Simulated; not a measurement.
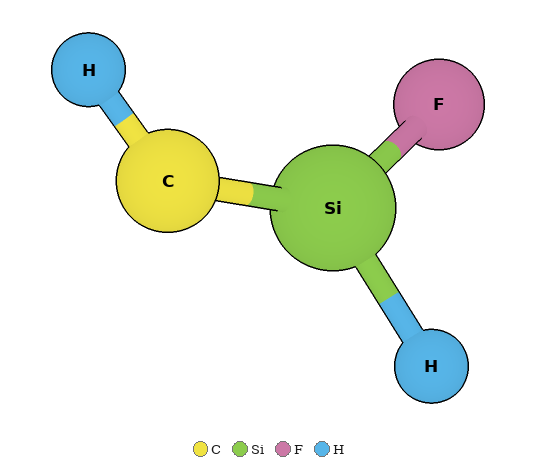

Source: calculation with the program.

The picture shows a molecular structure as a ball-and-stick model. Every bond is drawn as one stick, whatever its order.

State: charge −1, singlet.

**What is the molecular formula?**

CH₂FSi⁻, 5 atoms: 1 carbon, 2 hydrogen, 1 fluorine and 1 silicon.

**How many bonds of each kind are drawn?**

1 C–Si, 1 F–Si, 1 C–H, 1 Si–H. Sticks follow a distance rule.

**How many atoms are distinct by symmetry?**

5: 1 C, 1 Si, 1 F, 1 H, 1 H.

**Give the symmetry (Schoenflies symbol).**

Cs.

Cost: the PBE0-D4/def2-TZVPD run behind this (5 atoms in its input) needed 20 s on 2 threads of Arm Neoverse V1. The host was shared, so the time is rough. The program was a development build.
